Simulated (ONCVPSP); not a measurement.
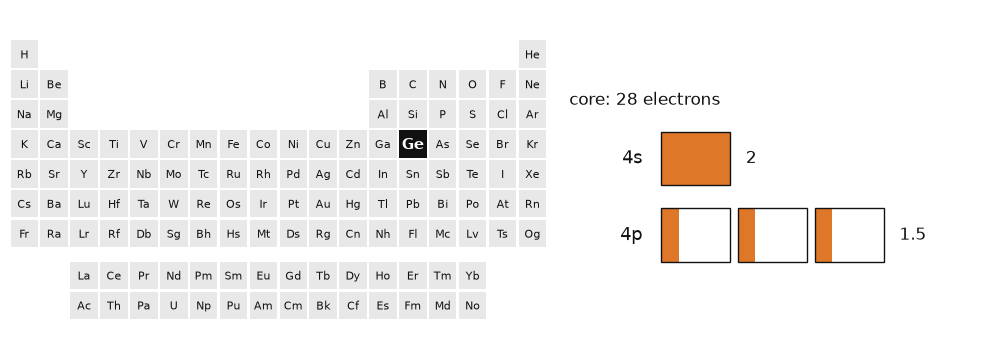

Figure 1. Left, the place of germanium in the periodic table; right, the valence shells of the reference configuration: a box for each of the 2l + 1 orbitals, shaded by the share of the shell that is filled, with the electron count at the right.

Pseudopotential generation for Ge

Germanium (Ge, Z = 32), core [Ar] 3d10, reference valence 4s2 4p1.5 (an ion of charge +0.5), valence charge 4. Computed at this level: ONCV potential, PBE, scalar-relativistic, made with ONCVPSP 4.0.1.

**The input**
```
# ATOM AND REFERENCE CONFIGURATION
# atsym  z   nc   nv     iexc    psfile
  Ge 32.00    6    2        4      upf
#
#   n    l    f
    1    0    2.00
    2    0    2.00
    2    1    6.00
    3    0    2.00
    3    1    6.00
    3    2   10.00
    4    0    2.00
    4    1    1.50
#
# PSEUDOPOTENTIAL AND OPTIMIZATION
# lmax
    2
#
#   l,   rc,      ep,       ncon, nbas, qcut
    0    1.70    0.00    5    8    3.20
    1    1.75    0.00    4    8    4.00
    2    1.70    0.14    4    7    6.40
#
# LOCAL POTENTIAL
# lloc, lpopt,  rc(5),   dvloc0
    4    5    1.50    1.00
#
# VANDERBILT-KLEINMAN-BYLANDER PROJECTORs
# l, nproj, debl
    0    2    3.60
    1    2    3.80
    2    2    1.60
#
# MODEL CORE CHARGE
# icmod, fcfact, rcfact
    0    0.00    0.00
#
# LOG DERIVATIVE ANALYSIS
# epsh1, epsh2, depsh
   -2.00    5.00    0.02
#
# OUTPUT GRID
# rlmax, drl
    6.00    0.01
#
# TEST CONFIGURATIONS
# ncnf
    4
# nvcnf
#   n    l    f
    2
    4    0    2.00
    4    1    2.00
#
    2
    4    0    2.00
    4    1    1.00
#
    2
    4    0    2.00
    4    1    0.00
#
    2
    4    0    1.00
    4    1    3.00
#
```

Hardware: 1 CPU thread, shared host.

Launched with:
```bash
oncvpsp.x < Ge.dat > Ge.out
```

**Log (extracts)**
```
ONCVPSP  (Optimized Norm-Conservinng Vanderbilt PSeudopotential)
scalar-relativistic version 4.0.1

#   n    l    f        energy (Ha)
    1    0    2.00    -4.0297253E+02
    2    0    2.00    -5.0568342E+01
    2    1    6.00    -4.4207793E+01
    3    0    2.00    -6.3476158E+00
    3    1    6.00    -4.4046814E+00
    3    2   10.00    -1.2326351E+00
    4    0    2.00    -5.7328375E-01
    4    1    1.50    -2.7134665E-01

Reference configufation results
  iterations    24
  all-electron total energy (Ha)   -2.09873018D+03

Begin loop to  construct optimized pseudo wave functions
and semi-local pseudopoentials for all angular momenta

   Wellstate for l =  0  n =  6
     eigenvalue =   3.0267
     asymptotic potential =   3.5267
     half-point radius =  3.0734

Calculating optimized projector #   1

 for l=   0

    Fraction of norm inside rc  0.346329
    Optimizing pswf for qcut=   3.20 a_B^-1,  ecut=   5.11 Ha
    Residual kinetic energy error=  1.57D-02 Ha

    Energy error per electron        Cutoff
         Ha          eV             Ha
         0.01000     0.27211        5.78
         0.00100     0.02721       20.35
         0.00010     0.00272       44.36
         0.00001     0.00027       53.30

Calculating optimized projector #   2

 for l=   0

    Fraction of norm inside rc  0.095809
    Optimizing pswf for qcut=   3.20 a_B^-1,  ecut=   5.11 Ha
    Residual kinetic energy error=  2.05D-01 Ha

    Energy error per electron        Cutoff
         Ha          eV             Ha
         0.01000     0.27211       15.63
         0.00100     0.02721       54.39
         0.00010     0.00272       75.12
         0.00001     0.00027       84.46

   Wellstate for l =  1  n =  6
     eigenvalue =   3.5287
     asymptotic potential =   4.0287
     half-point radius =  3.0716

Calculating optimized projector #   1

 for l=   1

    Fraction of norm inside rc  0.185901
    Optimizing pswf for qcut=   4.01 a_B^-1,  ecut=   8.04 Ha
    Residual kinetic energy error=  4.84D-04 Ha

    Energy error per electron        Cutoff
         Ha          eV             Ha
         0.01000     0.27211        1.97
         0.00100     0.02721        6.80
         0.00010     0.00272       16.62
         0.00001     0.00027       53.09

Calculating optimized projector #   2

 for l=   1

    Fraction of norm inside rc  0.111464
    Optimizing pswf for qcut=   4.01 a_B^-1,  ecut=   8.04 Ha
    Residual kinetic energy error=  3.54D-02 Ha

    Energy error per electron        Cutoff
         Ha          eV             Ha
         0.01000     0.27211       10.22
         0.00100     0.02721       23.12
         0.00010     0.00272       79.37
         0.00001     0.00027       95.01

   Wellstate for l =  2  n =  4
     eigenvalue =   0.1400
     asymptotic potential =   0.6400
     half-point radius =  5.4551

   Wellstate for l =  2  n =  5
     eigenvalue =   1.7400
     asymptotic potential =   2.2400
     half-point radius =  3.3745

Calculating optimized projector #   1

 for l=   2

    Fraction of norm inside rc  0.044199
    Optimizing pswf for qcut=   6.39 a_B^-1,  ecut=  20.44 Ha
    Residual kinetic energy error=  1.82D-03 Ha

    Energy error per electron        Cutoff
         Ha          eV             Ha
         0.01000     0.27211       15.55
         0.00100     0.02721       28.67
         0.00010     0.00272       57.72
         0.00001     0.00027       80.34

Calculating optimized projector #   2

 for l=   2

    Fraction of norm inside rc  0.179397
    Optimizing pswf for qcut=   6.39 a_B^-1,  ecut=  20.44 Ha
    Residual kinetic energy error=  3.56D-02 Ha

    Energy error per electron        Cutoff
         Ha          eV             Ha
         0.01000     0.27211       41.97
         0.00100     0.02721       78.02
         0.00010     0.00272       93.28
         0.00001     0.00027      138.56

Construct Vanderbilt / Kleinmman-Bylander projectors

B matrix Hermiticity error, ll=   0
   1   2   -2.3318E-04

  Orthonormal projector coefficients  8.1539E+00  1.3534E+00

B matrix Hermiticity error, ll=   1
   1   2   -1.8536E-04

  Orthonormal projector coefficients  4.1436E+00  6.9240E-01

B matrix Hermiticity error, ll=   2
   1   2    5.1584E-05

  Orthonormal projector coefficients -1.2244E+01  3.3530E+00

Pseudoatom total energy   -3.668402

Diagnostic tests using Vanderbilt-Kleinman-Bylander pseudopotentials
  1 or more projectors used as specified by nproj input data

   l    rcore       rmatch      e in        delta e   norm test  slope test

   0   1.7033529   1.7550704  -0.5732837  -0.0000024   1.0000303   1.0001422
   0   1.7033529   1.7550704   3.0267163   0.0000145   1.0003869   1.0003869

   1   1.7550704   1.8083582  -0.2713466   0.0000015   1.0000222   1.0000147
   1   1.7550704   1.8083582   3.5286534   0.0000153   1.0003082   1.0003082

   2   1.7033529   1.7550704   0.1400000   0.0000114   1.0003554   1.0003554
run_diag: lschvkbbe ERROR   2   3   2  60  1.73999998E+00  1.51599999E+00
   2   1.7033529   1.7550704   1.7400000  -0.2240000   0.9901083   2.3351915

 Testing for bound ghosts
   n   l    E NL Schr. Eq   E Basis Diag.   E Cutoff

   1   0       -0.573286       -0.567985     89.80

   2   1       -0.271345       -0.248854     97.46

       2                       -0.853962     87.55  WARNING - GHOST(-)
   3   2       -0.029354        0.180721     87.55

 Testing for highly-localized positive-energy ghosts
       l    <radius>/rc     E Basis Diag.   E Cutoff

       0        0.957828        5.713975     89.80  WARNING - GHOST(+)

Test configuration 0

   n   l     f        eae           eps        diff
   1   0  2.0000 -402.97252862
   2   0  2.0000  -50.56834206
   2   1  6.0000  -44.20779277
   3   0  2.0000   -6.34761581
   3   1  6.0000   -4.40468137
   3   2 10.0000   -1.23263510
   4   0  2.0000   -0.57328375   -0.57328612   -2.37D-06
   4   1  1.5000   -0.27134665   -0.27134516    1.49D-06

    Total energies and differences
      AE_ref= -2.09873018D+03  AE_tst= -2.09873018D+03  dif=  0.00D+00
      PS_ref= -3.66840180D+00  PS_tst= -3.66840180D+00  dif=  4.44D-15
      PSP excitation error= -4.44D-15

Test configuration 1

   n   l     f        eae           eps        diff
   1   0  2.0000 -402.81570560
   2   0  2.0000  -50.41248757
   2   1  6.0000  -44.05181077
   3   0  2.0000   -6.19192659
   3   1  6.0000   -4.24897334
   3   2 10.0000   -1.07715362
   4   0  2.0000   -0.43112376   -0.43097081    1.53D-04
   4   1  2.0000   -0.14315416   -0.14314924    4.93D-06

    Total energies and differences
      AE_ref= -2.09873018D+03  AE_tst= -2.09883316D+03  dif= -1.03D-01
      PS_ref= -3.66840180D+00  PS_tst= -3.77138160D+00  dif= -1.03D-01
      PSP excitation error=  8.05D-06

Test configuration 2

   n   l     f        eae           eps        diff
   1   0  2.0000 -403.15060002
   2   0  2.0000  -50.74465659
   2   1  6.0000  -44.38432619
   3   0  2.0000   -6.52362329
   3   1  6.0000   -4.58069972
   3   2 10.0000   -1.40818962
   4   0  2.0000   -0.72980429   -0.73008408   -2.80D-04
   4   1  1.0000   -0.41315242   -0.41321624   -6.38D-05

    Total energies and differences
      AE_ref= -2.09873018D+03  AE_tst= -2.09855959D+03  dif=  1.71D-01
      PS_ref= -3.66840180D+00  PS_tst= -3.49776575D+00  dif=  1.71D-01
      PSP excitation error= -3.77D-05

Test configuration 3

   n   l     f        eae           eps        diff
   1   0  2.0000 -403.55957955
   2   0  2.0000  -51.14734444
   2   1  6.0000  -44.78776752
   3   0  2.0000   -6.92516083
   3   1  6.0000   -4.98220147
   3   2 10.0000   -1.80786425
   4   0  2.0000   -1.07491036   -1.07510535   -1.95D-04

    Total energies and differences
      AE_ref= -2.09873018D+03  AE_tst= -2.09799220D+03  dif=  7.38D-01
      PS_ref= -3.66840180D+00  PS_tst= -2.93040813D+00  dif=  7.38D-01
      PSP excitation error= -1.22D-05

Test configuration 4

   n   l     f        eae           eps        diff
   1   0  2.0000 -402.88231889
   2   0  2.0000  -50.47638987
   2   1  6.0000  -44.11572528
   3   0  2.0000   -6.25782971
   3   1  6.0000   -4.31469004
   3   2 10.0000   -1.14104686
   4   0  1.0000   -0.46624101   -0.46539825    8.43D-04
   4   1  3.0000   -0.16843102   -0.16853645   -1.05D-04

    Total energies and differences
      AE_ref= -2.09873018D+03  AE_tst= -2.09854017D+03  dif=  1.90D-01
      PS_ref= -3.66840180D+00  PS_tst= -3.47889262D+00  dif=  1.90D-01
      PSP excitation error=  5.03D-04
```

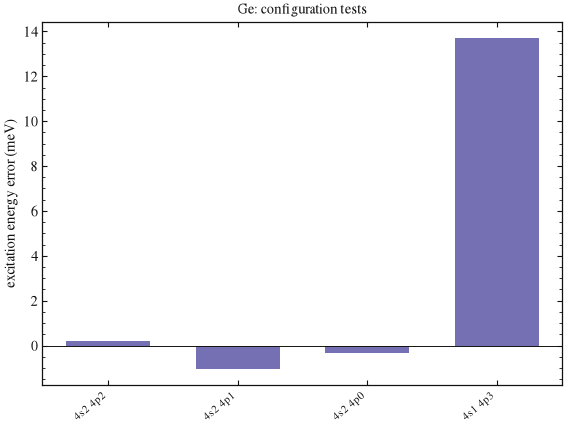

Figure 2. Errors, all-electron minus pseudo, of the energies of valence configurations relative to the unpolarised reference 4s2 4p1.5.

- Worst configuration: 4s1 4p3 (neutral): the error is +14 meV on an all-electron energy of +5.17 eV relative to the reference, or 0.26 %.
- Errors in meV: 4s2 4p2: +0.2; 4s2 4p1: -1.0; 4s2 4p0: -0.3; 4s1 4p3: +14. The potential isn't sound: its ghost test gives GHOST(-) flagged for d at -23.2 eV; GHOST(+) flagged for s at 155.5 eV.

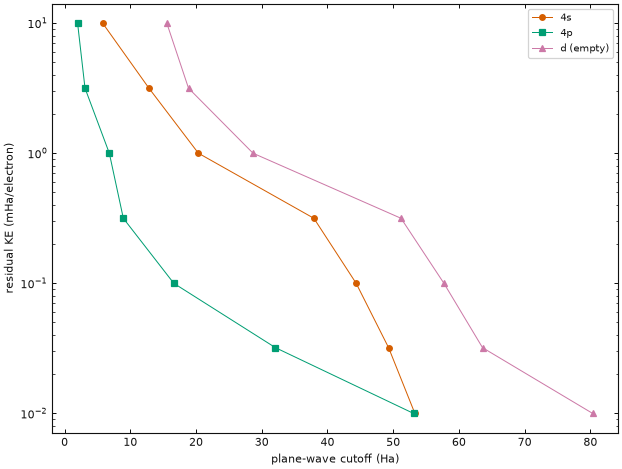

Figure 3. Residual kinetic energy of the pseudo-waves (the first of each channel, and further valence shells) beyond the plane-wave cutoff, as the generator prints it.

- Cutoffs for 1 mHa per electron: d (empty): 29 Ha; 4s: 20 Ha; 4p: 6.8 Ha.
- Cutoffs for the occupied states: 20 Ha for 1 mHa and 44 Ha for 0.1 mHa per electron. The first is set by 4s.
- Hardest wave at 1 mHa per electron: d (empty), with rc = 1.70 bohr and qcut = 6.4 1/bohr. The optimisation minimises, but can't always remove, the kinetic energy above qcut²/2 = 20.5 Ha, and a larger rc would as a rule soften the wave at some cost in transferability.

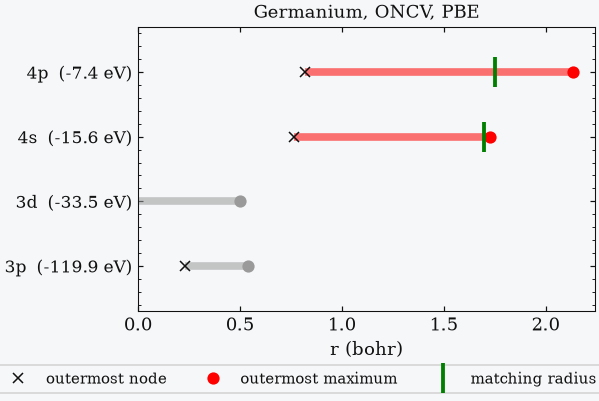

Figure 4. Outer shells of the all-electron reference atom: each bar runs from the outermost node (or the nucleus) to the outermost maximum of u(r); the tick is the radius chosen for the pseudo-wave. Shells without a tick have no pseudo-wave of their own. Levels, nodes and maxima are from ld1.x, scalar-relativistic.

- Radii against the shells: 4s: 1.70 bohr, between node and maximum; 4p: 1.75 bohr, between node and maximum.

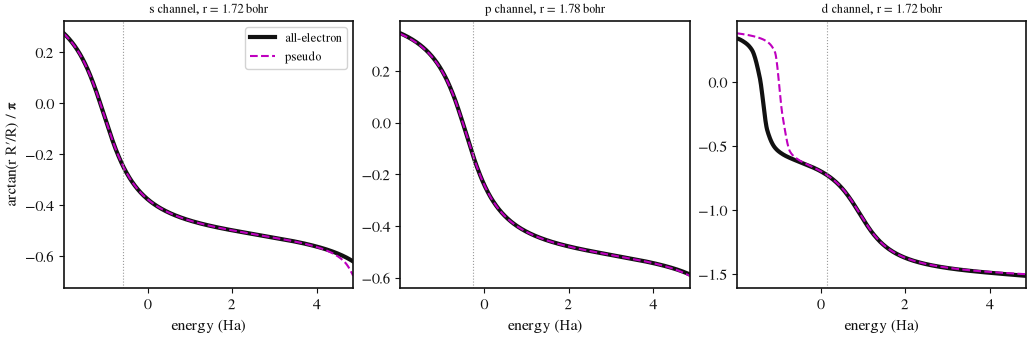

Figure 5. Unwrapped phase arctan(r R′/R) in units of π against energy, all-electron (solid) and pseudo (dashed); the pseudo phase is matched to the all-electron one at the reference energy. Here R(r) is the radial function. The dotted line marks the reference energy of the channel. Not drawn: f: not judged.

- Poles, where the radial function vanishes at the test radius: s: all-electron at 2.1 Ha, pseudo at 2.1 Ha; p: all-electron at 2.6 Ha, pseudo at 2.6 Ha; d: all-electron at -1.1 and 4.3 Ha, pseudo at -0.8 and 4.8 Ha.
- Ghost states: Going away from the reference energies, the phases part by more than π/2 in: d at about -1.0 Ha (below its reference energy, pseudo phase higher, at the flagged ghost). Such a step is either a state that only one of the two atoms has or an ordinary level shifted in energy. The separate test gives: GHOST(-) flagged for d at -23.2 eV; GHOST(+) flagged for s at 155.5 eV.
- Range over which the phases agree within 0.05 rad: s: up to about 4.6 Ha; p: over the whole range drawn; d: from about -0.5 Ha upwards.

**Key numbers**

- outcome: generated, with a ghost state
- cutoffs needed: 20 Ha and 44 Ha (the cutoffs at which the residual kinetic energy of the hardest occupied pseudo-wave falls to 1 and 0.1 mHa per electron); the channels without a valence shell are harder: d needs 29 Ha for 1 mHa
- ghost test: GHOST(-) flagged for d at -23.2 eV; GHOST(+) flagged for s at 155.5 eV
- largest excitation error: +14 meV (all-electron minus pseudo) for 4s1 4p3, out of 4 test configurations
- range over which the phases arctan(r R′/R) at the test radius agree within 0.05 rad (a looser test near the poles than one of phase shifts): s: up to about 4.6 Ha; p: over the whole range computed; d: from about -0.5 Ha upwards; f: not judged, local potential alone
- wall time: 2.4 s

**Notes**

The potential has a bound ghost state, so it can't be used as it stands.
